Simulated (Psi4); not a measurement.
**OSe (Selenium monoxide): UTPSS/def2-TZVP (density fitting with def2-universal-jkfit, sweep point 3)**

What is the vertical electron affinity of OSe (Selenium monoxide) at UTPSS/def2-TZVP (density fitting with def2-universal-jkfit, sweep point 3)? Input form: a Python script.

The results are computed with Psi4 1.11.

### 1 The molecule

The species is OSe (2 atoms), typed as a triplet with charge 0. As SMILES, `O=[Se]`. Geometry: a GFN2-xTB relaxation, a rough one for these elements and not checked as a minimum.

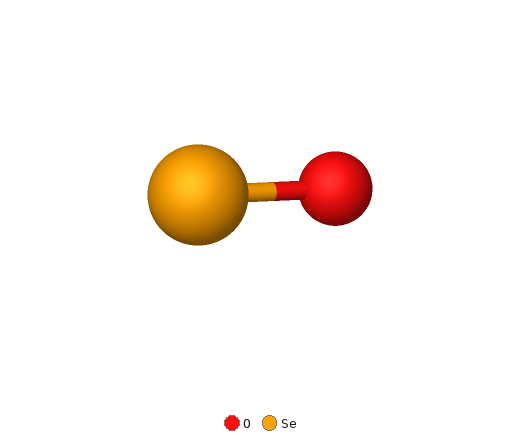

The structure, seen from a chosen angle (oxygen red, selenium orange).

### 2 The energy at UTPSS/def2-TZVP (density fitting with def2-universal-jkfit, sweep point 3)

Input file job.py:

```python
import psi4

psi4.set_memory(1600000000)
psi4.set_num_threads(1)
psi4.core.set_output_file('psi4.out', False)

mol = psi4.geometry("""
0 3
O      0.000000     0.000000     0.000000
Se     0.000000     0.000000     1.604210
symmetry c1
""")

options = {'basis': 'def2-TZVP', 'reference': 'uks', 'puream': True, 'scf_type': 'df', 'dft_radial_points': 99, 'dft_spherical_points': 590, 'df_basis_scf': 'def2-universal-jkfit', 'maxiter': 150}
psi4.set_options(options)

e = psi4.energy("tpss")
print('E =', round(e, 9))
for k, v in sorted(psi4.core.scalar_variables().items()):
    print(f'{k:45s} {v:18.10f}')
```

Command:

```sh
$ python job.py
```

psi4.out:

```text
=> Loading Basis Set <=

    Name: DEF2-TZVP
    Role: ORBITAL
    Keyword: BASIS

         ---------------------------------------------------------
                                   SCF
                              UKS Reference
                        1 Threads,   1525 MiB Core
         ---------------------------------------------------------

  ==> Geometry <==

    Molecular point group: c1
    Full point group: C_inf_v

    Geometry (in Angstrom), charge = 0, multiplicity = 3:

       Center              X                  Y                   Z               Mass
    ------------   -----------------  -----------------  -----------------  -----------------
         O            0.000000000000     0.000000000000    -1.336679839471    15.994914619570
         SE           0.000000000000     0.000000000000     0.267530160529    79.916521800000

  Running in c1 symmetry.

[... 134 lines left out ...]
   @DF-UKS iter   1: -2476.01301913795305   -1.80855e+00   2.66896e-02 DIIS/ADIIS
[... 3 lines left out ...]
   @DF-UKS iter   5: -2476.69658381910722   -1.82374e-02   5.75873e-04 DIIS/ADIIS
[... 3 lines left out ...]
   @DF-UKS iter   9: -2476.69762501588502   -2.79056e-08   2.67250e-06 DIIS
[... 11 lines left out ...]
   @S^2 Expected:                2.000000000E+00
[... 44 lines left out ...]
    Final Occupation by Irrep:
[... 12 lines left out ...]
    Two-Electron Energy =                1153.2941870452614239
[... 3 lines left out ...]
    Total Energy =                      -2476.6976250389720917
[... 1 line left out ...]
  UHF NO Occupations:
  HONO-2 :   20  A 1.9990994
  HONO-1 :   21  A 1.0000000
  HONO-0 :   22  A 1.0000000
  LUNO+0 :   23  A 0.0009006
  LUNO+1 :   24  A 0.0009006
  LUNO+2 :   25  A 0.0005724
  LUNO+3 :   26  A 0.0002154

Computation Completed

Properties will be evaluated at   0.000000,   0.000000,   0.000000 [a0]

Properties computed using the SCF density matrix

 Multipole Moments:

 ------------------------------------------------------------------------------------
     Multipole            Electronic (a.u.)      Nuclear  (a.u.)        Total (a.u.)
 ------------------------------------------------------------------------------------

 L = 1.  Multiply by 2.5417464519 to convert [e a0] to [Debye]
 Dipole X            :          0.0000000            0.0000000            0.0000000
 Dipole Y            :         -0.0000000            0.0000000           -0.0000000
 Dipole Z            :          3.7554947           -3.0186736            0.7368212
 Magnitude           :                                                    0.7368212

 ------------------------------------------------------------------------------------

	total time  =         19 seconds =       0.32 minutes
```

The script printed:

```text
E = -2476.697625039
CURRENT ENERGY                                  -2476.6976250390
CURRENT REFERENCE ENERGY                        -2476.6976250390
DD SOLVATION ENERGY                                 0.0000000000
DFT FUNCTIONAL TOTAL ENERGY                     -2476.6976250390
DFT TOTAL ENERGY                                -2476.6976250390
DFT VV10 ENERGY                                     0.0000000000
DFT XC ENERGY                                     -95.6411663255
GRID ELECTRONS ALPHA                               21.9999999596
GRID ELECTRONS BETA                                19.9999999816
GRID ELECTRONS TOTAL                               41.9999999412
NUCLEAR REPULSION ENERGY                           89.7240394351
ONE-ELECTRON ENERGY                             -3624.0746851939
PCM POLARIZATION ENERGY                             0.0000000000
PE ENERGY                                           0.0000000000
SCF ITERATION ENERGY                            -2476.6976250390
SCF ITERATIONS                                     10.0000000000
SCF TOTAL ENERGY                                -2476.6976250390
TWO-ELECTRON ENERGY                              1153.2941870453
XC GRID RADIAL POINTS                              99.0000000000
XC GRID SPHERICAL POINTS                          590.0000000000
XC GRID TOTAL POINTS                           109740.0000000000
```

Run time: 20 s. Hardware: 1 thread of Intel Xeon Platinum 8259CL at 2.50GHz (Skylake/Cascade Lake), shared host; peak memory 0.78 GiB.

### 3 The doublet anion, same level

Input file calc.py:

```python
import psi4

psi4.set_memory(1600000000)
psi4.set_num_threads(1)
psi4.core.set_output_file('output.dat', False)

m = psi4.geometry("""
-1 2
O      0.000000     0.000000     0.000000
Se     0.000000     0.000000     1.604210
symmetry c1
""")

psi4.set_options({
    'basis': 'def2-TZVP',
    'reference': 'uks',
    'puream': True,
    'scf_type': 'df',
    'dft_radial_points': 99,
    'dft_spherical_points': 590,
    'df_basis_scf': 'def2-universal-jkfit',
    'maxiter': 150,
})

result = psi4.energy("TPSS")
print('E =', round(result, 9))
for k, v in sorted(psi4.core.scalar_variables().items()):
    print(f'{k:45s} {v:18.10f}')
```

Command:

```sh
$ python calc.py
```

output.dat:

```text
=> Loading Basis Set <=

    Name: DEF2-TZVP
    Role: ORBITAL
    Keyword: BASIS

         ---------------------------------------------------------
                                   SCF
                              UKS Reference
                        1 Threads,   1525 MiB Core
         ---------------------------------------------------------

  ==> Geometry <==

    Molecular point group: c1
    Full point group: C_inf_v

    Geometry (in Angstrom), charge = -1, multiplicity = 2:

       Center              X                  Y                   Z               Mass
    ------------   -----------------  -----------------  -----------------  -----------------
         O            0.000000000000     0.000000000000    -1.336679839471    15.994914619570
         SE           0.000000000000     0.000000000000     0.267530160529    79.916521800000

  Running in c1 symmetry.

[... 134 lines left out ...]
   @DF-UKS iter   1: -2475.79377150539767   -1.58930e+00   2.85201e-02 DIIS/ADIIS
[... 3 lines left out ...]
   @DF-UKS iter   5: -2476.72280419028721   -4.29455e-02   1.00788e-03 DIIS/ADIIS
[... 3 lines left out ...]
   @DF-UKS iter   9: -2476.72627257567183   -4.75384e-08   3.68730e-06 DIIS
[... 11 lines left out ...]
   @S^2 Expected:                7.500000000E-01
[... 45 lines left out ...]
    Final Occupation by Irrep:
[... 12 lines left out ...]
    Two-Electron Energy =                1166.3220052874046360
[... 3 lines left out ...]
    Total Energy =                      -2476.7262726200297038
[... 1 line left out ...]
  UHF NO Occupations:
  HONO-2 :   20  A 1.9995292
  HONO-1 :   21  A 1.9991758
  HONO-0 :   22  A 1.0000000
  LUNO+0 :   23  A 0.0008242
  LUNO+1 :   24  A 0.0004708
  LUNO+2 :   25  A 0.0001236
  LUNO+3 :   26  A 0.0000555

Computation Completed

Properties will be evaluated at   0.000000,   0.000000,   0.000000 [a0]

Properties computed using the SCF density matrix

 Multipole Moments:

 ------------------------------------------------------------------------------------
     Multipole            Electronic (a.u.)      Nuclear  (a.u.)        Total (a.u.)
 ------------------------------------------------------------------------------------

 L = 1.  Multiply by 2.5417464519 to convert [e a0] to [Debye]
 Dipole X            :         -0.0000000            0.0000000           -0.0000000
 Dipole Y            :          0.0000000            0.0000000            0.0000000
 Dipole Z            :          3.7055463           -3.0186736            0.6868727
 Magnitude           :                                                    0.6868727

 ------------------------------------------------------------------------------------

	total time  =         19 seconds =       0.32 minutes
```

On the terminal:

```text
E = -2476.72627262
CURRENT ENERGY                                  -2476.7262726200
CURRENT REFERENCE ENERGY                        -2476.7262726200
DD SOLVATION ENERGY                                 0.0000000000
DFT FUNCTIONAL TOTAL ENERGY                     -2476.7262726200
DFT TOTAL ENERGY                                -2476.7262726200
DFT VV10 ENERGY                                     0.0000000000
DFT XC ENERGY                                     -95.9233042467
GRID ELECTRONS ALPHA                               21.9999999623
GRID ELECTRONS BETA                                20.9999999740
GRID ELECTRONS TOTAL                               42.9999999362
NUCLEAR REPULSION ENERGY                           89.7240394351
ONE-ELECTRON ENERGY                             -3636.8490130959
PCM POLARIZATION ENERGY                             0.0000000000
PE ENERGY                                           0.0000000000
SCF ITERATION ENERGY                            -2476.7262726200
SCF ITERATIONS                                     10.0000000000
SCF TOTAL ENERGY                                -2476.7262726200
TWO-ELECTRON ENERGY                              1166.3220052874
XC GRID RADIAL POINTS                              99.0000000000
XC GRID SPHERICAL POINTS                          590.0000000000
XC GRID TOTAL POINTS                           109740.0000000000
```

Wall time 21 s (1 thread of Intel Xeon Platinum 8259CL at 2.50GHz (Skylake/Cascade Lake), shared host); peak memory 0.79 GiB.

### 4 Summary of results

Level: UTPSS/def2-TZVP (density fitting with def2-universal-jkfit, sweep point 3).

```
                                         quantity           value
                        triplet OSe: total energy  -2476.69763 Eh
                       triplet OSe: dipole moment          1.87 D
  triplet OSe: HOMO energy (highest over α and β)        -6.03 eV
   triplet OSe: LUMO energy (lowest over α and β)        -4.27 eV
                                triplet OSe: ⟨S²⟩           2.005
                      doublet anion: total energy  -2476.72627 Eh
doublet anion: HOMO energy (highest over α and β)         2.66 eV
 doublet anion: LUMO energy (lowest over α and β)         3.03 eV
                              doublet anion: ⟨S²⟩           0.753
vertical electron affinity (to the doublet anion)        0.780 eV
```

In words: At fixed nuclei the extra electron is bound by 0.78 eV (75.2 kJ/mol). The basis has no diffuse functions, so the error can pass this value. The HOMO of this anion lies above zero, so its frontier levels hang on the basis. The HOMO (doublet anion) lies at positive energy, 2.66 eV, as semi-local functionals often give for anions: either the electron is unbound or self-interaction and a compact basis push the level up; values depend on the basis.
